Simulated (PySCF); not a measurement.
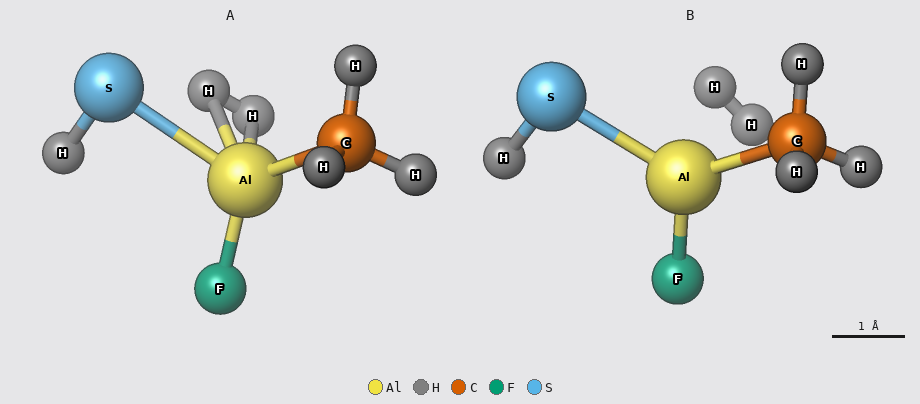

Two geometries of CH6AlFS (started from a transition state, displaced along its imaginary mode), drawn at one scale. One is the start of a relaxation, the other its converged end. A ball-and-stick model, seen at a tilt.

Method: RKS PBE0-D4/def2-TZVP, density fitting (PySCF). 

**Which one is relaxed?**

Structure B is the relaxed one. After 25 geometry steps the energy has fallen by 0.745 eV. An H atom moves most after the best rigid fit: 0.79 Å. Largest moves by element: H 0.79 Å, S 0.46 Å, Al 0.41 Å, F 0.19 Å, C 0.13 Å. Among the contacts that change: H–S 1.959 → 3.164 Å, Al–H 1.830 → 2.456 Å, Al–H 1.877 → 2.417 Å, Al–S 2.319 → 2.184 Å. Bonds break, among them: Al–H (1.83 → 2.46 Å). Bond angles that change, for instance: C–Al–S 116.0° → 122.2°, F–Al–S 110.9° → 116.2°, Al–C–H 105.8° → 110.7°. Cost: 8.2 min on 4 threads of Intel Xeon @ 2.50GHz, on a shared host.
